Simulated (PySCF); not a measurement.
System: C4H11NSi (SMILES [H]/N=C\[SiH2]C(C)C).

The calculation's input:

```
{"job": {"kind": "nmr", "xc": "PBE0", "basis": "pcSseg-1"}, "charge": 0, "multiplicity": 1}
C     -0.408137     1.210740     0.950696
C     -0.472044     0.139838    -0.137664
C     -1.674062    -0.786475     0.039765
Si     1.150565    -0.836267    -0.223728
C      2.604385     0.339659    -0.564885
N      3.556404     0.628981     0.230787
H     -1.326485     1.820894     0.959950
H     -0.309193     0.756208     1.950804
H      0.443917     1.894810     0.813394
H     -0.561833     0.643458    -1.119214
H     -1.744503    -1.534484    -0.765410
H     -2.616593    -0.213385     0.044636
H     -1.621101    -1.332031     0.996722
H      1.432532    -1.502057     1.090660
H      1.074213    -1.875228    -1.299691
H      2.622282     0.859892    -1.544399
H      3.458526     0.104773     1.110645
```

Launched as:

```sh
OMP_NUM_THREADS=1 python probes_run.py task.json out
```

Geometry: PBE0-D3(BJ)/def2-SVP.

Theory: PySCF 2.14.0, PBE0/pcSseg-1, SCF density, gas phase, non-relativistic.

Question: What will maps of the electron density and electron localisation function show?

Answer: C–C (1.53 Å): ρ is about 1.6 e/Å³ halfway; the ELF peaks at about 0.95 between the atoms; localised, covalent bonding.
C–Si (1.90 Å): ρ is about 0.94 e/Å³ halfway; the ELF peaks at about 0.95 between the atoms; localised, covalent bonding.
C–H (1.10 Å): the density is about 1.9 e/Å³ at the midpoint; the ELF climbs to about 1 towards the hydrogen, as it does in any bond to H (a covalent bond by its length).

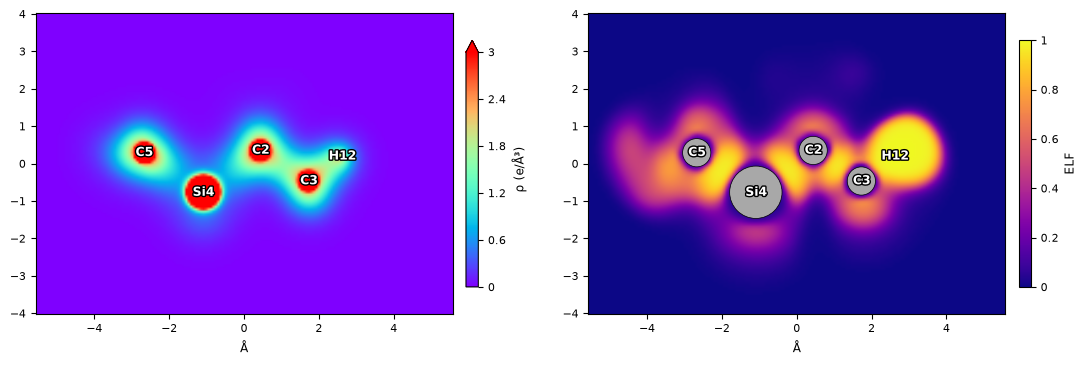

Computed electron density and electron localisation function on the plane of atoms C2, Si4 and C5, in this order. Grey discs cover the atomic cores in the ELF map. 

The PBE0/pcSseg-1 NMR shielding run behind this (17 atoms in its input) took 51 s on one thread of Intel Xeon at 2.7 GHz, with a peak memory of 0.78 GiB. The host was shared, so the time is rough.
